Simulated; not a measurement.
## Molecular dynamics of GeH4SCl2 (part 1 of 3)

GeH4SCl2, computed with RKS PBE-D4/def2-SVP.

It belongs to a series of runs on one base structure; here: dynamics from the highest image of the converged band. Figures and captions count atoms from 1; the log counts them from 0 in places.

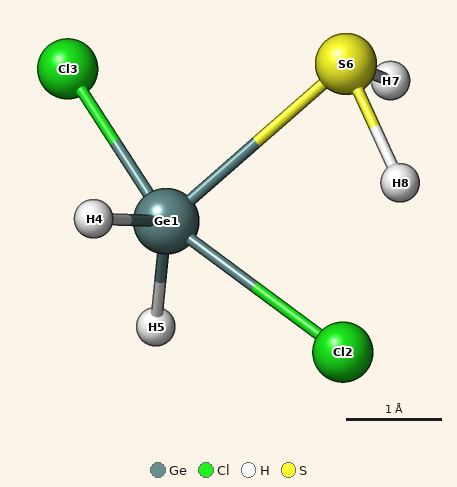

Fig. 1: The input geometry (ball-and-stick view, seen at a tilt; atoms are numbered from 1 in the order of the input). Sticks mark near contacts. Bond lengths as drawn: Cl–Ge 2.25 to 2.51 Å, Ge–H 1.54 Å, Ge–S 2.54 Å and H–S 1.36 to 1.45 Å.

The input
```yaml
crystal:
  periodic: [false, false, false]
  atoms:
    - { symbol: Ge, position_ang: [0.206322, 0.173863, 0.002395] }
    - { symbol: Cl, position_ang: [-0.808291, 0.334773, 2.289767] }
    - { symbol: Cl, position_ang: [1.762348, 0.190545, -1.61647] }
    - { symbol: H, position_ang: [-0.94303, 0.973464, -0.636594] }
    - { symbol: H, position_ang: [0.204197, -1.349974, 0.237162] }
    - { symbol: S, position_ang: [1.606181, 1.929959, 1.180547] }
    - { symbol: H, position_ang: [2.523953, 1.014049, 1.602495] }
    - { symbol: H, position_ang: [0.638117, 1.545724, 2.193195] }
basis:
  gaussian: { orbitals: def2-SVP }
hamiltonian:
  xc: pbe
  dispersion: d4
md:
  timestep: 0.5
  n_steps: 200
  ensemble: nve
  temperature: 300.0
  initial_velocities: maxwell_boltzmann
  seed: 9978
```

Run as:
```bash
dft run input.yaml --threads 2 --pin off --max-ram 3072MiB --backend cpu --events-out ev --progress --plain --runs-dir out
```

Log
```
Engine: dft, aarch64-unknown-linux-gnu
Functional definition: PBE
  parameter kappa = 0.804
  parameter beta = 0.06672455060314922
  exchange = pbe_x(kappa = kappa, mu = beta*pi^2/3)
  correlation = pbe_c(beta = beta)
1178 factors; their error is unknown
mean field evaluation 1: about -92421.6328 eV, gradient 2.8e1 eV
mean field evaluation 2: about -92418.6709 eV, gradient 4.5e1 eV
mean field evaluation 4: about -92423.1102 eV, gradient 2.4e0 eV
mean field evaluation 8: about -92423.0468 eV, gradient 6.1e-2 eV
mean field evaluation 16: about -92423.0468 eV, gradient 2.7e-5 eV
mean field -92423.04683180 eV, -3396.4843244774 hartree, gradient 2.7e-5 eV, S^2 0.000000; 0 other end points of the search recorded, 0 dependent functions left out
the calculation of the forces begins
reference -92423.04686273 eV, -3396.4843256140 hartree; 43, 43 occupied and 63, 63 virtual orbitals, 1178 factors
md step     0: t =     0.00 fs  T =   300.0 K  F+E_penalty+E_count = -92423.29411143 eV  E_kin = 0.232668 eV  conserved = -92423.06144343 eV  (26 SCF iters)
these checks for a lower state are left out or cut short: starts, cluster_reference, orbital_swaps, neighbouring_geometries, increment
1178 factors; their error is unknown
mean field -92423.04368026 eV, -3396.4842086604 hartree, gradient 3.9e-5 eV, S^2 0.000000; 0 other end points of the search recorded, 0 dependent functions left out
the calculation of the forces begins
reference -92423.04371118 eV, -3396.4842097968 hartree; 43, 43 occupied and 63, 63 virtual orbitals, 1178 factors
md step     1: t =     0.50 fs  T =   296.0 K  F+E_penalty+E_count = -92423.29100568 eV  E_kin = 0.229602 eV  conserved = -92423.06140322 eV  (26 SCF iters)
[... from here on the SCF iterations and repeated set-up lines of each step are left out, up to the last step ...]
md step     2: t =     1.00 fs  T =   284.6 K  F+E_penalty+E_count = -92423.28202686 eV  E_kin = 0.220725 eV  conserved = -92423.06130191 eV  (26 SCF iters)
md step     3: t =     1.50 fs  T =   267.7 K  F+E_penalty+E_count = -92423.26876260 eV  E_kin = 0.207600 eV  conserved = -92423.06116302 eV  (26 SCF iters)
md step     4: t =     2.00 fs  T =   248.1 K  F+E_penalty+E_count = -92423.25340717 eV  E_kin = 0.192394 eV  conserved = -92423.06101280 eV  (26 SCF iters)
md step     5: t =     2.50 fs  T =   228.8 K  F+E_penalty+E_count = -92423.23834151 eV  E_kin = 0.177465 eV  conserved = -92423.06087694 eV  (26 SCF iters)
md step     6: t =     3.00 fs  T =   212.7 K  F+E_penalty+E_count = -92423.22572179 eV  E_kin = 0.164944 eV  conserved = -92423.06077748 eV  (25 SCF iters)
md step     7: t =     3.50 fs  T =   201.7 K  F+E_penalty+E_count = -92423.21712676 eV  E_kin = 0.156396 eV  conserved = -92423.06073030 eV  (26 SCF iters)
md step     8: t =     4.00 fs  T =   196.7 K  F+E_penalty+E_count = -92423.21330553 eV  E_kin = 0.152563 eV  conserved = -92423.06074277 eV  (26 SCF iters)
md step     9: t =     4.50 fs  T =   197.6 K  F+E_penalty+E_count = -92423.21406016 eV  E_kin = 0.153248 eV  conserved = -92423.06081264 eV  (26 SCF iters)
md step    10: t =     5.00 fs  T =   202.9 K  F+E_penalty+E_count = -92423.21828350 eV  E_kin = 0.157356 eV  conserved = -92423.06092794 eV  (26 SCF iters)
md step    11: t =     5.50 fs  T =   210.3 K  F+E_penalty+E_count = -92423.22415372 eV  E_kin = 0.163086 eV  conserved = -92423.06106804 eV  (26 SCF iters)
md step    12: t =     6.00 fs  T =   217.0 K  F+E_penalty+E_count = -92423.22946606 eV  E_kin = 0.168260 eV  conserved = -92423.06120613 eV  (26 SCF iters)
md step    13: t =     6.50 fs  T =   220.2 K  F+E_penalty+E_count = -92423.23206158 eV  E_kin = 0.170749 eV  conserved = -92423.06131295 eV  (26 SCF iters)
md step    14: t =     7.00 fs  T =   217.8 K  F+E_penalty+E_count = -92423.23029248 eV  E_kin = 0.168931 eV  conserved = -92423.06136144 eV  (26 SCF iters)
md step    15: t =     7.50 fs  T =   209.0 K  F+E_penalty+E_count = -92423.22344241 eV  E_kin = 0.162108 eV  conserved = -92423.06133392 eV  (26 SCF iters)
md step    16: t =     8.00 fs  T =   194.4 K  F+E_penalty+E_count = -92423.21199237 eV  E_kin = 0.150763 eV  conserved = -92423.06122966 eV  (26 SCF iters)
md step    17: t =     8.50 fs  T =   176.1 K  F+E_penalty+E_count = -92423.19761755 eV  E_kin = 0.136548 eV  conserved = -92423.06106999 eV  (26 SCF iters)
md step    18: t =     9.00 fs  T =   157.2 K  F+E_penalty+E_count = -92423.18284127 eV  E_kin = 0.121945 eV  conserved = -92423.06089642 eV  (26 SCF iters)
md step    19: t =     9.50 fs  T =   141.3 K  F+E_penalty+E_count = -92423.17038213 eV  E_kin = 0.109623 eV  conserved = -92423.06075952 eV  (26 SCF iters)
md step    20: t =    10.00 fs  T =   131.1 K  F+E_penalty+E_count = -92423.16237710 eV  E_kin = 0.101678 eV  conserved = -92423.06069933 eV  (27 SCF iters)
md step    21: t =    10.50 fs  T =   127.7 K  F+E_penalty+E_count = -92423.15976942 eV  E_kin = 0.099041 eV  conserved = -92423.06072869 eV  (26 SCF iters)
md step    22: t =    11.00 fs  T =   130.6 K  F+E_penalty+E_count = -92423.16211041 eV  E_kin = 0.101282 eV  conserved = -92423.06082820 eV  (26 SCF iters)
md step    23: t =    11.50 fs  T =   137.8 K  F+E_penalty+E_count = -92423.16784327 eV  E_kin = 0.106885 eV  conserved = -92423.06095819 eV  (26 SCF iters)
md step    24: t =    12.00 fs  T =   146.8 K  F+E_penalty+E_count = -92423.17490802 eV  E_kin = 0.113832 eV  conserved = -92423.06107650 eV  (26 SCF iters)
md step    25: t =    12.50 fs  T =   155.0 K  F+E_penalty+E_count = -92423.18139234 eV  E_kin = 0.120238 eV  conserved = -92423.06115422 eV  (26 SCF iters)
md step    26: t =    13.00 fs  T =   160.9 K  F+E_penalty+E_count = -92423.18598909 eV  E_kin = 0.124806 eV  conserved = -92423.06118263 eV  (26 SCF iters)
md step    27: t =    13.50 fs  T =   163.7 K  F+E_penalty+E_count = -92423.18815840 eV  E_kin = 0.126990 eV  conserved = -92423.06116843 eV  (26 SCF iters)
md step    28: t =    14.00 fs  T =   163.6 K  F+E_penalty+E_count = -92423.18804006 eV  E_kin = 0.126912 eV  conserved = -92423.06112764 eV  (26 SCF iters)
md step    29: t =    14.50 fs  T =   161.4 K  F+E_penalty+E_count = -92423.18622132 eV  E_kin = 0.125144 eV  conserved = -92423.06107691 eV  (26 SCF iters)
md step    30: t =    15.00 fs  T =   157.9 K  F+E_penalty+E_count = -92423.18347811 eV  E_kin = 0.122448 eV  conserved = -92423.06102962 eV  (26 SCF iters)
md step    31: t =    15.50 fs  T =   154.2 K  F+E_penalty+E_count = -92423.18056081 eV  E_kin = 0.119567 eV  conserved = -92423.06099359 eV  (26 SCF iters)
md step    32: t =    16.00 fs  T =   151.0 K  F+E_penalty+E_count = -92423.17805766 eV  E_kin = 0.117085 eV  conserved = -92423.06097271 eV  (26 SCF iters)
md step    33: t =    16.50 fs  T =   148.7 K  F+E_penalty+E_count = -92423.17632803 eV  E_kin = 0.115361 eV  conserved = -92423.06096711 eV  (26 SCF iters)
md step    34: t =    17.00 fs  T =   147.7 K  F+E_penalty+E_count = -92423.17548908 eV  E_kin = 0.114513 eV  conserved = -92423.06097568 eV  (26 SCF iters)
md step    35: t =    17.50 fs  T =   147.5 K  F+E_penalty+E_count = -92423.17542937 eV  E_kin = 0.114433 eV  conserved = -92423.06099672 eV  (26 SCF iters)
md step    36: t =    18.00 fs  T =   148.0 K  F+E_penalty+E_count = -92423.17583623 eV  E_kin = 0.114808 eV  conserved = -92423.06102818 eV  (26 SCF iters)
md step    37: t =    18.50 fs  T =   148.5 K  F+E_penalty+E_count = -92423.17623642 eV  E_kin = 0.115170 eV  conserved = -92423.06106598 eV  (26 SCF iters)
md step    38: t =    19.00 fs  T =   148.2 K  F+E_penalty+E_count = -92423.17606787 eV  E_kin = 0.114965 eV  conserved = -92423.06110308 eV  (26 SCF iters)
md step    39: t =    19.50 fs  T =   146.6 K  F+E_penalty+E_count = -92423.17480083 eV  E_kin = 0.113673 eV  conserved = -92423.06112790 eV  (26 SCF iters)
md step    40: t =    20.00 fs  T =   143.1 K  F+E_penalty+E_count = -92423.17211662 eV  E_kin = 0.110989 eV  conserved = -92423.06112742 eV  (26 SCF iters)
md step    41: t =    20.50 fs  T =   138.0 K  F+E_penalty+E_count = -92423.16810423 eV  E_kin = 0.107012 eV  conserved = -92423.06109195 eV  (26 SCF iters)
md step    42: t =    21.00 fs  T =   132.0 K  F+E_penalty+E_count = -92423.16339245 eV  E_kin = 0.102369 eV  conserved = -92423.06102357 eV  (25 SCF iters)
md step    43: t =    21.50 fs  T =   126.6 K  F+E_penalty+E_count = -92423.15910293 eV  E_kin = 0.098163 eV  conserved = -92423.06093956 eV  (26 SCF iters)
md step    44: t =    22.00 fs  T =   123.4 K  F+E_penalty+E_count = -92423.15656336 eV  E_kin = 0.095692 eV  conserved = -92423.06087134 eV  (26 SCF iters)
md step    45: t =    22.50 fs  T =   123.7 K  F+E_penalty+E_count = -92423.15682562 eV  E_kin = 0.095975 eV  conserved = -92423.06085079 eV  (26 SCF iters)
md step    46: t =    23.00 fs  T =   128.0 K  F+E_penalty+E_count = -92423.16018328 eV  E_kin = 0.099289 eV  conserved = -92423.06089445 eV  (26 SCF iters)
md step    47: t =    23.50 fs  T =   135.3 K  F+E_penalty+E_count = -92423.16592973 eV  E_kin = 0.104937 eV  conserved = -92423.06099268 eV  (26 SCF iters)
md step    48: t =    24.00 fs  T =   143.6 K  F+E_penalty+E_count = -92423.17250880 eV  E_kin = 0.111396 eV  conserved = -92423.06111312 eV  (26 SCF iters)
md step    49: t =    24.50 fs  T =   150.6 K  F+E_penalty+E_count = -92423.17800925 eV  E_kin = 0.116794 eV  conserved = -92423.06121571 eV  (26 SCF iters)
md step    50: t =    25.00 fs  T =   154.1 K  F+E_penalty+E_count = -92423.18078316 eV  E_kin = 0.119515 eV  conserved = -92423.06126853 eV  (26 SCF iters)
md step    51: t =    25.50 fs  T =   153.0 K  F+E_penalty+E_count = -92423.17993900 eV  E_kin = 0.118680 eV  conserved = -92423.06125946 eV  (26 SCF iters)
md step    52: t =    26.00 fs  T =   147.4 K  F+E_penalty+E_count = -92423.17554849 eV  E_kin = 0.114353 eV  conserved = -92423.06119510 eV  (26 SCF iters)
md step    53: t =    26.50 fs  T =   138.6 K  F+E_penalty+E_count = -92423.16856068 eV  E_kin = 0.107466 eV  conserved = -92423.06109464 eV  (26 SCF iters)
md step    54: t =    27.00 fs  T =   128.3 K  F+E_penalty+E_count = -92423.16051271 eV  E_kin = 0.099531 eV  conserved = -92423.06098211 eV  (26 SCF iters)
md step    55: t =    27.50 fs  T =   119.0 K  F+E_penalty+E_count = -92423.15315775 eV  E_kin = 0.092278 eV  conserved = -92423.06087941 eV  (26 SCF iters)
md step    56: t =    28.00 fs  T =   112.6 K  F+E_penalty+E_count = -92423.14811131 eV  E_kin = 0.087307 eV  conserved = -92423.06080396 eV  (26 SCF iters)
md step    57: t =    28.50 fs  T =   110.6 K  F+E_penalty+E_count = -92423.14656918 eV  E_kin = 0.085802 eV  conserved = -92423.06076684 eV  (26 SCF iters)
md step    58: t =    29.00 fs  T =   113.9 K  F+E_penalty+E_count = -92423.14912130 eV  E_kin = 0.088348 eV  conserved = -92423.06077374 eV  (26 SCF iters)
md step    59: t =    29.50 fs  T =   122.3 K  F+E_penalty+E_count = -92423.15565871 eV  E_kin = 0.094834 eV  conserved = -92423.06082462 eV  (25 SCF iters)
md step    60: t =    30.00 fs  T =   134.7 K  F+E_penalty+E_count = -92423.16537138 eV  E_kin = 0.104457 eV  conserved = -92423.06091453 eV  (25 SCF iters)
md step    61: t =    30.50 fs  T =   149.3 K  F+E_penalty+E_count = -92423.17683112 eV  E_kin = 0.115798 eV  conserved = -92423.06103325 eV  (26 SCF iters)
md step    62: t =    31.00 fs  T =   163.8 K  F+E_penalty+E_count = -92423.18816251 eV  E_kin = 0.126998 eV  conserved = -92423.06116454 eV  (26 SCF iters)
md step    63: t =    31.50 fs  T =   175.4 K  F+E_penalty+E_count = -92423.19730594 eV  E_kin = 0.136019 eV  conserved = -92423.06128740 eV  (26 SCF iters)
md step    64: t =    32.00 fs  T =   181.8 K  F+E_penalty+E_count = -92423.20236276 eV  E_kin = 0.140987 eV  conserved = -92423.06137616 eV  (26 SCF iters)
md step    65: t =    32.50 fs  T =   181.3 K  F+E_penalty+E_count = -92423.20199751 eV  E_kin = 0.140592 eV  conserved = -92423.06140573 eV  (26 SCF iters)
md step    66: t =    33.00 fs  T =   173.4 K  F+E_penalty+E_count = -92423.19582483 eV  E_kin = 0.134467 eV  conserved = -92423.06135828 eV  (26 SCF iters)
md step    67: t =    33.50 fs  T =   159.2 K  F+E_penalty+E_count = -92423.18467187 eV  E_kin = 0.123439 eV  conserved = -92423.06123277 eV  (26 SCF iters)
md step    68: t =    34.00 fs  T =   141.2 K  F+E_penalty+E_count = -92423.17057878 eV  E_kin = 0.109529 eV  conserved = -92423.06104980 eV  (26 SCF iters)
md step    69: t =    34.50 fs  T =   123.3 K  F+E_penalty+E_count = -92423.15644707 eV  E_kin = 0.095593 eV  conserved = -92423.06085439 eV  (26 SCF iters)
md step    70: t =    35.00 fs  T =   109.1 K  F+E_penalty+E_count = -92423.14534122 eV  E_kin = 0.084639 eV  conserved = -92423.06070204 eV  (26 SCF iters)
md step    71: t =    35.50 fs  T =   101.9 K  F+E_penalty+E_count = -92423.13963426 eV  E_kin = 0.078995 eV  conserved = -92423.06063952 eV  (24 SCF iters)
md step    72: t =    36.00 fs  T =   102.7 K  F+E_penalty+E_count = -92423.14029912 eV  E_kin = 0.079615 eV  conserved = -92423.06068417 eV  (26 SCF iters)
md step    73: t =    36.50 fs  T =   110.7 K  F+E_penalty+E_count = -92423.14664111 eV  E_kin = 0.085824 eV  conserved = -92423.06081725 eV  (26 SCF iters)
md step    74: t =    37.00 fs  T =   123.2 K  F+E_penalty+E_count = -92423.15657890 eV  E_kin = 0.095585 eV  conserved = -92423.06099344 eV  (26 SCF iters)
md step    75: t =    37.50 fs  T =   136.9 K  F+E_penalty+E_count = -92423.16733785 eV  E_kin = 0.106178 eV  conserved = -92423.06115958 eV  (26 SCF iters)
md step    76: t =    38.00 fs  T =   148.3 K  F+E_penalty+E_count = -92423.17626496 eV  E_kin = 0.114990 eV  conserved = -92423.06127468 eV  (26 SCF iters)
md step    77: t =    38.50 fs  T =   154.9 K  F+E_penalty+E_count = -92423.18147460 eV  E_kin = 0.120156 eV  conserved = -92423.06131903 eV  (25 SCF iters)
md step    78: t =    39.00 fs  T =   155.9 K  F+E_penalty+E_count = -92423.18217241 eV  E_kin = 0.120878 eV  conserved = -92423.06129438 eV  (26 SCF iters)
md step    79: t =    39.50 fs  T =   151.4 K  F+E_penalty+E_count = -92423.17865225 eV  E_kin = 0.117435 eV  conserved = -92423.06121681 eV  (25 SCF iters)
md step    80: t =    40.00 fs  T =   143.1 K  F+E_penalty+E_count = -92423.17206181 eV  E_kin = 0.110953 eV  conserved = -92423.06110861 eV  (26 SCF iters)
md step    81: t =    40.50 fs  T =   132.9 K  F+E_penalty+E_count = -92423.16405686 eV  E_kin = 0.103064 eV  conserved = -92423.06099262 eV  (26 SCF iters)
md step    82: t =    41.00 fs  T =   123.2 K  F+E_penalty+E_count = -92423.15644016 eV  E_kin = 0.095552 eV  conserved = -92423.06088839 eV  (26 SCF iters)
md step    83: t =    41.50 fs  T =   116.1 K  F+E_penalty+E_count = -92423.15084577 eV  E_kin = 0.090035 eV  conserved = -92423.06081082 eV  (26 SCF iters)
md step    84: t =    42.00 fs  T =   113.1 K  F+E_penalty+E_count = -92423.14849553 eV  E_kin = 0.087726 eV  conserved = -92423.06076945 eV  (26 SCF iters)
md step    85: t =    42.50 fs  T =   115.1 K  F+E_penalty+E_count = -92423.15003824 eV  E_kin = 0.089269 eV  conserved = -92423.06076959 eV  (26 SCF iters)
md step    86: t =    43.00 fs  T =   122.1 K  F+E_penalty+E_count = -92423.15546986 eV  E_kin = 0.094659 eV  conserved = -92423.06081097 eV  (26 SCF iters)
md step    87: t =    43.50 fs  T =   133.1 K  F+E_penalty+E_count = -92423.16414098 eV  E_kin = 0.103254 eV  conserved = -92423.06088709 eV  (26 SCF iters)
md step    88: t =    44.00 fs  T =   146.8 K  F+E_penalty+E_count = -92423.17485850 eV  E_kin = 0.113872 eV  conserved = -92423.06098636 eV  (26 SCF iters)
md step    89: t =    44.50 fs  T =   161.2 K  F+E_penalty+E_count = -92423.18608218 eV  E_kin = 0.124991 eV  conserved = -92423.06109070 eV  (26 SCF iters)
md step    90: t =    45.00 fs  T =   174.1 K  F+E_penalty+E_count = -92423.19621477 eV  E_kin = 0.135037 eV  conserved = -92423.06117796 eV  (26 SCF iters)
md step    91: t =    45.50 fs  T =   184.0 K  F+E_penalty+E_count = -92423.20395074 eV  E_kin = 0.142725 eV  conserved = -92423.06122603 eV  (26 SCF iters)
md step    92: t =    46.00 fs  T =   190.0 K  F+E_penalty+E_count = -92423.20861320 eV  E_kin = 0.147393 eV  conserved = -92423.06122041 eV  (26 SCF iters)
md step    93: t =    46.50 fs  T =   192.4 K  F+E_penalty+E_count = -92423.21036830 eV  E_kin = 0.149207 eV  conserved = -92423.06116139 eV  (26 SCF iters)
```

Timing: the PBE-D4/def2-SVP dynamics run behind this (8 atoms in its input) took 6 min on 2 threads of Arm Neoverse V1, with a peak memory of 0.17 GiB. The host was shared, and the program was a development build.
